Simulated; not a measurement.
H₄OSi₂···HCl

The calculation's input:

```
crystal:
  periodic: [false, false, false]
  atoms:
    - {symbol: Si, position_ang: [-0.886354, -0.869463, -0.473567]}
    - {symbol: Cl, position_ang: [0.600118, 2.166607, -1.457335]}
    - {symbol: O, position_ang: [-1.145491, -0.093268, -1.773144]}
    - {symbol: H, position_ang: [-0.270876, 1.161073, -1.752279]}
    - {symbol: H, position_ang: [-1.626510, -2.143890, -0.251110]}
    - {symbol: Si, position_ang: [0.623458, -0.138494, 1.178261]}
    - {symbol: H, position_ang: [0.157357, 1.167741, 1.693780]}
    - {symbol: H, position_ang: [1.977053, -0.082482, 0.583386]}
    - {symbol: H, position_ang: [0.571246, -1.167923, 2.251909]}
basis:
  gaussian: {orbitals: def2-TZVPP}
hamiltonian: {xc: pbe0, dispersion: d4}
output: {orbitals: {seedname: orbitals}}
```

Run with:

```sh
dft run in.yaml --threads 4 --pin off --events-out ev --progress --plain --max-ram 9574MiB
```

The product side of a reaction path; geometry: PBE0-D4/def2-TZVP; a saddle point, not a minimum.

All numbers below come from an electronic-structure code, RKS PBE0-D4/def2-TZVPP.

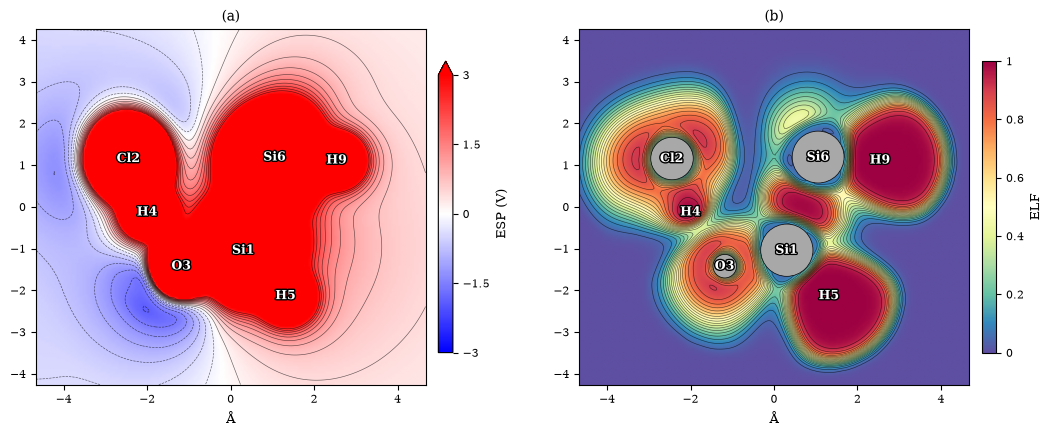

Figure 1. (a) electrostatic potential; (b) electron localisation function on the plane of atoms H5, Si1 and Si6. Grey discs cover the atomic cores in the ELF map.

> Read the bonding off the picture.

Atoms in the plane: Si, Cl, O and H.
O3···H4 (1.53 Å): the ELF climbs to about 0.90 towards the hydrogen, whose own shell it is.
Si–O (1.54 Å): the ELF peaks at about 0.85 between the atoms: a short, strongly polar bond.
Si–Si (2.35 Å): the ELF peaks at about 1 between the atoms, as expected for a covalent bond.
Cl–H (1.36 Å): the ELF climbs to about 1 towards the hydrogen: an ordinary covalent bond to hydrogen.
Si–H (1.49 Å): the ELF climbs to about 1 towards the hydrogen.
The ELF also peaks beside O3 and Cl2, away from the bonds: lone-pair regions.
Outside the dense part of the complex the potential is most negative (−1.9 V) near O3.

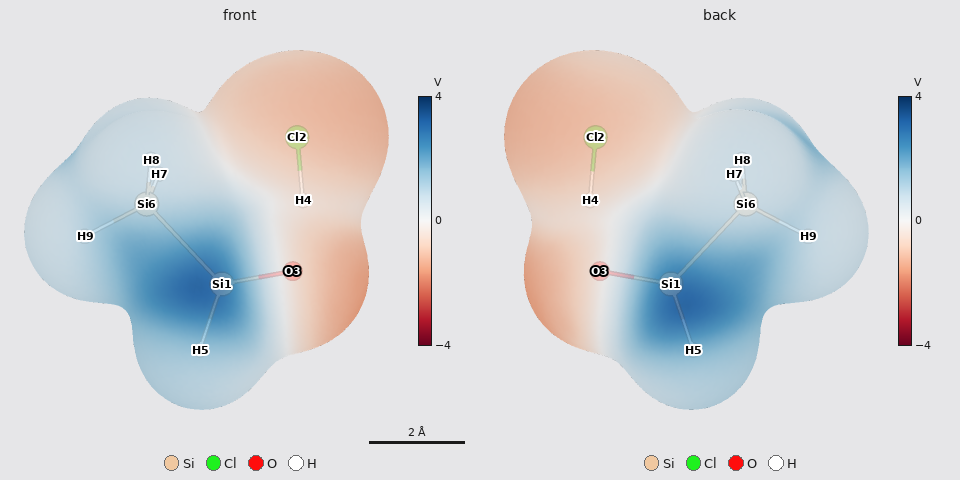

Figure 2. The molecular electrostatic potential painted on the density surface at 0.002 e/bohr³, seen from the front and from behind; the colour scale runs from red (negative) to blue (positive).

> Which sites attract a positive test charge, and which a negative one?

A positive charge is drawn to the negative regions and a negative charge to the positive ones. The most negative region (about −1.6 V) lies over O3, the most positive (about +3.2 V) over Si1. O3 is a likely acceptor of a hydrogen bond.

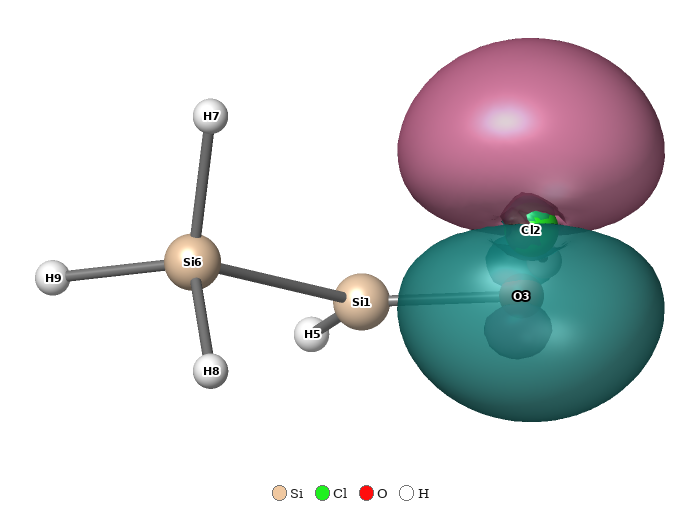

Figure 3. One frontier orbital at ±0.1 Å⁻³ᐟ² (teal and pink are the two phases), seen from one side.

> Which orbital is it: HOMO or LUMO?

The HOMO, at −8.23 eV. It lies mainly on Cl2 (about 95 %); largely a lone pair of Cl2.

Timing: the PBE0-D4/def2-TZVPP run behind this (9 atoms in its input) needed 5.5 s on 4 threads of Intel Xeon at 2.5 GHz. The host was shared with other jobs. The program was a development build.
